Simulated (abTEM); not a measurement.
# BP along [001]: contrast against defocus

BP, hexagonal, space group P6₃mc (No. 186), a = 3.207 Å and c = 5.300 Å. Simulated picture (abTEM, multislice) for a parallel beam of 300 keV electrons through 16 Å of crystal, with a spherical aberration of −15 µm and a 35 mrad aperture. Underfocus counts as positive. On the right, the intensity at the marked columns in five pictures at separate settings of the focus.

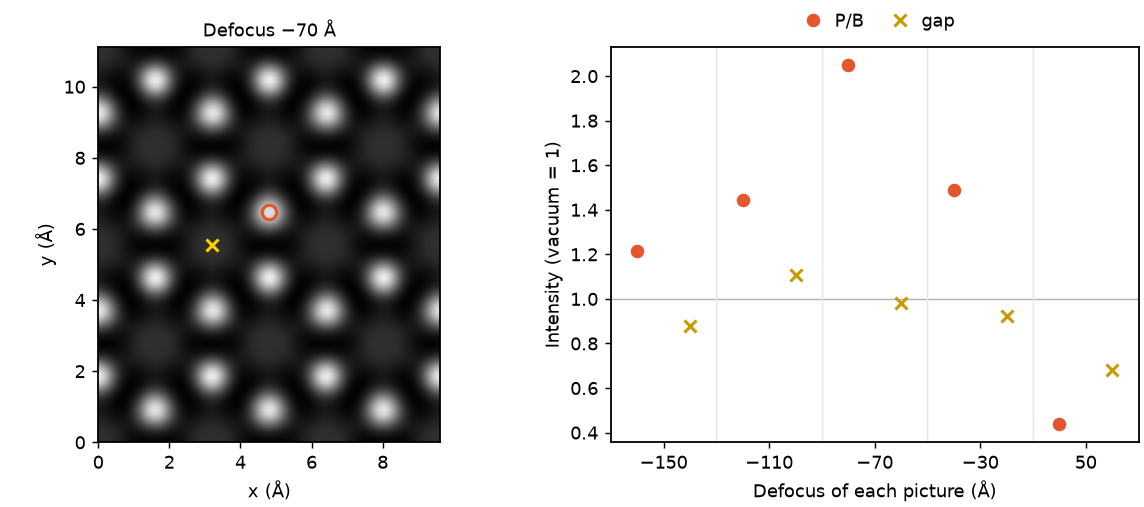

The P/B column is dark at a defocus of 50 Å (0.44 of the vacuum level) and bright at −70 Å (2.05). So a spot's brightness alone doesn't tell whether an atom sits there. In the picture shown, the darkest of these places is the gap between the columns (0.98) and the brightest the P/B column (2.05). BP normally takes another structure (F4̄3m).

Measured cost: 8.1 s on 1 thread of Arm Neoverse N1, shared host (abTEM, HRTEM image, BP).
